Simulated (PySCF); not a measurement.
# CH$_{9}$ClSi$_{4}$: NMR shielding calculation

- system: CH$_{9}$ClSi$_{4}$, SMILES ClC[SiH]1[SiH2][SiH2][SiH2]1
- method: GIAO HF/STO-3G NMR shielding, non-relativistic, IEF-PCM methanol (PySCF 2.14.0)

The geometry comes from this level: GFN2-xTB. It belongs to a series of runs on one base structure; here: solvent methanol; HF/STO-3G. Figures and captions count atoms from 1; the log counts them from 0 in places.

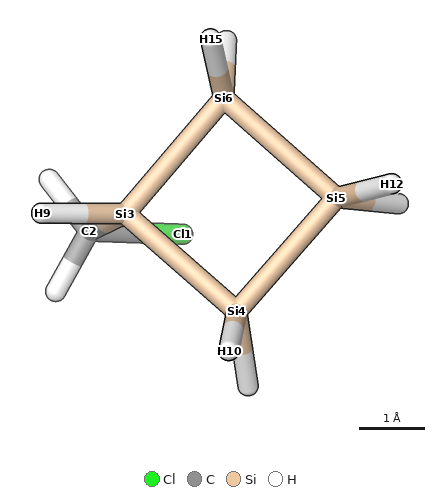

*The structure (stick view, seen at a tilt; atoms are numbered from 1 in the order of the input).*

Key numbers

| quantity | value |
| --- | --- |
| outcome | converged |
| total energy | −1639.695594 hartree |
| HOMO | −6.83 eV |
| LUMO | 9.54 eV |
| dipole moment | 2.98 D |
| isotropic shielding, Cl | 1099.9 ppm |
| isotropic shielding, C | 210.0 ppm |
| isotropic shielding, Si | 558.5 to 603.8 ppm |
| isotropic shielding, H | 31.3 to 32.1 ppm |
| hardware | 1 CPU thread, shared host |
| wall time | 5.1 s |
| peak memory | 0.44 GiB |

Settings chosen away from the usual ones: solvent methanol; HF/STO-3G.

Input file
```
{"job": {"kind": "nmr", "xc": "HF", "basis": "STO-3G", "solvent": "methanol", "pop": true}, "charge": 0, "multiplicity": 1}
Cl     1.842267    -0.726945     1.647318
C      2.336876    -0.074949     0.058684
Si     0.750283     0.369462    -0.935208
Si    -0.760022    -1.450387    -0.848376
Si    -2.071120    -0.244809     0.701472
Si    -0.680646     1.646210     0.451688
H      2.942386    -0.843888    -0.414494
H      2.973387     0.782472     0.263086
H      1.341401     0.873848    -2.192111
H     -1.414429    -1.736731    -2.134323
H     -0.230538    -2.758673    -0.446196
H     -3.487224    -0.059076     0.353464
H     -2.140272    -0.813991     2.051974
H     -0.096766     2.257946     1.651074
H     -1.309997     2.787499    -0.229966
```

The first line tells a small driver script what to run in PySCF; the rest is the geometry in Å.

Command:
```bash
OMP_NUM_THREADS=1 python <driver script> task.json out
```

Output
```
final grid: 119008 points
cycle   1  E = -1639.6575246653  dE = -7.297e-01  |g| = 2.587e-01  |ddm| = 4.335e+00
cycle   2  E = -1639.6925409763  dE = -3.502e-02  |g| = 8.289e-02  |ddm| = 5.901e-01
cycle   3  E = -1639.6953025398  dE = -2.762e-03  |g| = 2.108e-02  |ddm| = 1.533e-01
cycle   4  E = -1639.6955904866  dE = -2.879e-04  |g| = 2.020e-03  |ddm| = 6.095e-02
cycle   5  E = -1639.6955935184  dE = -3.032e-06  |g| = 4.015e-04  |ddm| = 5.733e-03
cycle   6  E = -1639.6955936694  dE = -1.510e-07  |g| = 9.437e-05  |ddm| = 1.370e-03
cycle   7  E = -1639.6955936774  dE = -8.009e-09  |g| = 2.229e-05  |ddm| = 3.084e-04
cycle   8  E = -1639.6955936779  dE = -4.566e-10  |g| = 3.357e-06  |ddm| = 8.246e-05
converged SCF energy = -1639.6955936779

GIAO shielding tensors (ppm)
atom      isotropic    diamagn.    paramagn.     s11        s22        s33       span
  0 Cl    1099.920    1131.946     -32.026   1087.083   1090.418   1122.259     35.176
  1 C      210.026     247.196     -37.171    181.887    197.709    250.481     68.594
  2 Si     558.522     872.188    -313.666    496.611    552.162    626.794    130.184
  3 Si     599.181     871.990    -272.809    532.751    580.397    684.395    151.644
  4 Si     603.840     871.362    -267.522    541.969    585.186    684.366    142.397
  5 Si     599.086     871.999    -272.913    532.626    580.214    684.419    151.793
  6 H       31.413      30.957       0.456     25.469     28.447     40.323     14.854
  7 H       31.409      30.967       0.443     25.501     28.437     40.290     14.789
  8 H       31.308      32.557      -1.249     26.664     28.783     38.478     11.814
  9 H       32.004      32.389      -0.385     28.322     28.504     39.186     10.864
 10 H       31.916      33.458      -1.541     27.625     29.945     38.180     10.555
 11 H       32.075      31.424       0.650     28.287     28.388     39.549     11.262
 12 H       32.080      33.078      -0.999     27.988     29.780     38.472     10.484
 13 H       31.912      33.462      -1.551     27.584     29.990     38.160     10.576
 14 H       32.013      32.410      -0.397     28.298     28.541     39.200     10.902
```

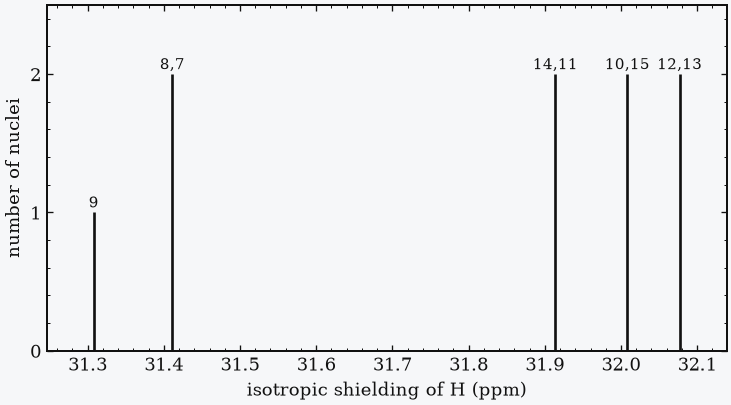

*Isotropic shieldings of the hydrogen nuclei in this fixed geometry, labelled by atom number; shielding grows to the right, so chemical shift grows to the left.*

The least shielded is H9 (31.3 ppm), the most shielded H13 (32.1 ppm).

Hardware used: one thread of Intel Xeon Platinum 8259CL. The machine was shared with other jobs.
